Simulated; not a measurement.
```sh
dft run in.yaml --threads 2 --pin off --events-out ev --progress --plain --max-ram 4352MiB
```

```yaml
crystal:
  periodic: [false, false, false]
  atoms:
    - {symbol: Al, position_ang: [-0.124506, 1.146383, 1.368397]}
    - {symbol: C, position_ang: [0.317395, -0.508396, 0.489856]}
    - {symbol: B, position_ang: [0.003600, -0.221571, -0.797323]}
    - {symbol: Cl, position_ang: [0.186961, 1.232072, 3.443077]}
    - {symbol: H, position_ang: [-0.313391, 0.180989, -1.854874]}
    - {symbol: H, position_ang: [-0.696270, 2.423100, 0.645512]}
    - {symbol: H, position_ang: [0.699057, -1.286964, 1.131134]}
basis:
  gaussian: {orbitals: def2-TZVPP}
hamiltonian: {xc: {name: B3LYP}, dispersion: d4}
```

Describe the molecule in this file.

It has 7 atoms: 1 carbon, 3 hydrogen, 1 aluminium, 1 boron and 1 chlorine (CH₃AlBCl). This geometry has Cs symmetry. All atoms lie on one plane. Coordination, clear cases only: 1 Al trigonal planar; 1 C trigonal planar.

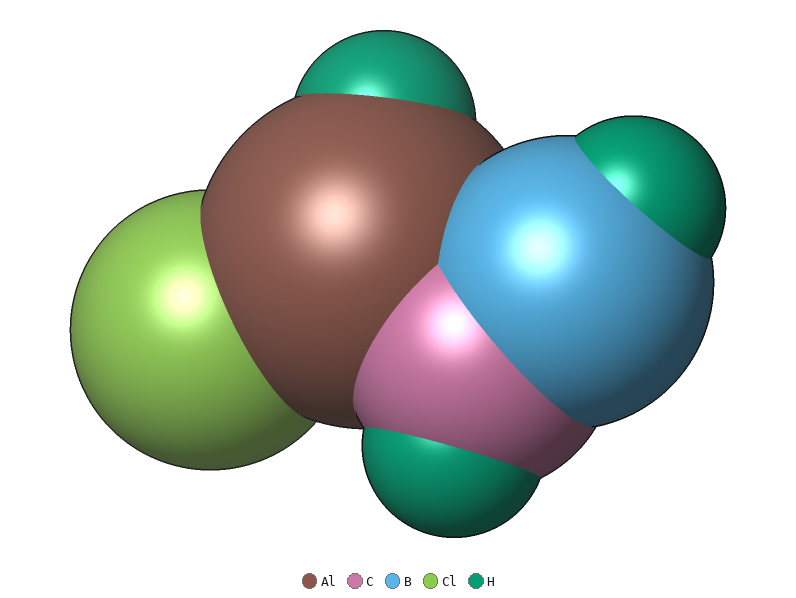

Time and hardware: the B3LYP-D4/def2-TZVPP run behind this (7 atoms in its input) took 2.2 s of wall time on 2 threads of Arm Neoverse V2. The host was shared with other jobs. The program was a development build.
